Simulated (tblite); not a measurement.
## C₇H₁₁NOSi: frequency calculation

- system: C₇H₁₁NOSi
- method: GFN2-xTB harmonic vibrations, gas phase (tblite 0.8.0)

It belongs to a series of runs on one base structure; here: H replaced by SiH3.

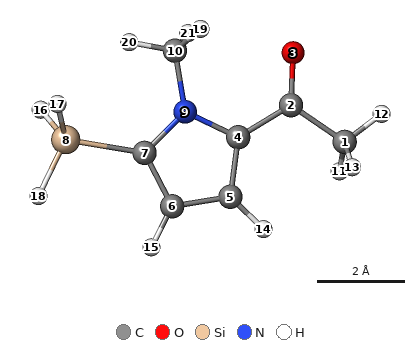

**Figure 1.** The structure (ball-and-stick view, seen at a tilt; atoms are numbered from 1 in the order of the input). Bond lengths as drawn: C–C 1.39 to 1.51 Å, C–H 1.07 to 1.09 Å, C–N 1.35 to 1.44 Å, C–O 1.22 Å, C–Si 1.87 Å and H–Si 1.46 to 1.47 Å.

Input file
```
{"job": {"kind": "ir", "xc": "GFN2-xTB", "basis": "xTB"}, "charge": 0, "multiplicity": 1}
C     -3.286119    -0.246642     0.332883
C     -2.035530     0.595920     0.200002
O     -2.089457     1.813710     0.196295
C     -0.800946    -0.153796     0.080304
C     -0.613465    -1.535503     0.070229
C      0.747311    -1.763695    -0.065230
C      1.386833    -0.528917    -0.136639
Si     3.226711    -0.233845    -0.322075
N      0.435322     0.428319    -0.046885
C      0.669297     1.843853    -0.079099
H     -3.220686    -0.874606     1.218175
H     -4.149609     0.408299     0.416258
H     -3.399852    -0.887198    -0.538416
H     -1.381241    -2.279277     0.151418
H      1.237005    -2.716844    -0.108899
H      3.732427     0.530602     0.824067
H      3.495054     0.519232    -1.552715
H      3.868519    -1.544503    -0.380174
H      0.130007     2.297941    -0.912284
H      1.734857     2.035316    -0.186314
H      0.304641     2.308574     0.838626
```

The first line tells a small driver script what to run in tblite; the rest is the geometry in Å.

Run as:
```bash
OMP_NUM_THREADS=1 python <driver script> task.json out
```

Output
```
mode    cm-1     km/mol
  1      59.4      5.22
  2      72.4      0.63
  3      92.8      2.02
  4     127.4      0.19
  5     149.6      3.15
  6     153.4      0.55
  7     206.7      0.18
  8     241.3      3.40
  9     246.5      0.36
 10     324.4      1.37
 11     361.3      9.28
 12     487.4      3.02
 13     497.1      1.35
 14     516.6     46.07
 15     532.1     17.58
 16     558.9     59.71
 17     614.2     27.74
 18     641.3      3.37
 19     662.7     42.56
 20     739.9     27.40
 21     784.0    165.33
 22     794.6    545.34
 23     796.6    171.99
 24     806.5      5.36
 25     845.6      0.21
 26     907.5      1.43
 27     977.4     64.79
 28     988.8     19.36
 29    1048.1     11.68
 30    1077.2      4.78
 31    1103.7      0.05
 32    1125.7    130.12
 33    1165.5     13.57
 34    1230.5     94.23
 35    1367.0     26.39
 36    1384.4     37.21
 37    1396.8    151.77
 38    1398.8     37.13
 39    1415.0     12.65
 40    1444.1      3.91
 41    1458.4      3.30
 42    1461.6     15.03
 43    1466.0      8.72
 44    1482.6     15.28
 45    1508.3    121.02
 46    1694.4    452.66
 47    2224.8    423.07
 48    2232.8    206.40
 49    2291.7    275.42
 50    2988.1      5.64
 51    3009.4      7.36
 52    3030.7     15.19
 53    3034.3      5.35
 54    3035.6     20.35
 55    3053.8     15.76
 56    3157.8     17.49
 57    3170.3     32.69
```

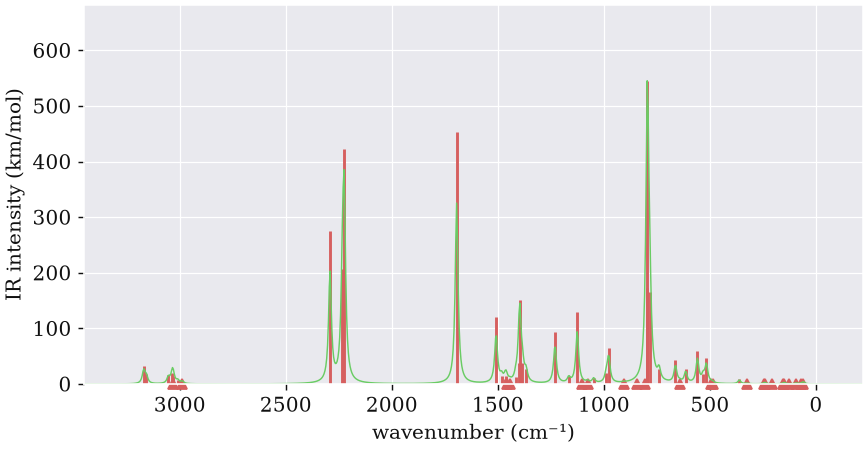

**Figure 2.** Harmonic infrared spectrum, unscaled: sticks (degenerate modes added up, dark ones marked on the axis) with a Lorentzian envelope of 16 cm⁻¹ full width, scaled to the tallest stick. 57 modes from 59 to 3170 cm⁻¹, none imaginary. The strongest line is at 795 cm⁻¹ (545 km/mol).

Results in brief

| quantity | value |
| --- | --- |
| outcome | converged |
| total energy | −797.8117 eV |
| zero-point energy | 99.5610 kcal/mol |
| hardware | 1 CPU thread, shared host |
| wall time | 0.82 s |
| peak memory | 0.24 GiB |

Hardware: one thread of Arm Neoverse V2. The machine was shared with other jobs.
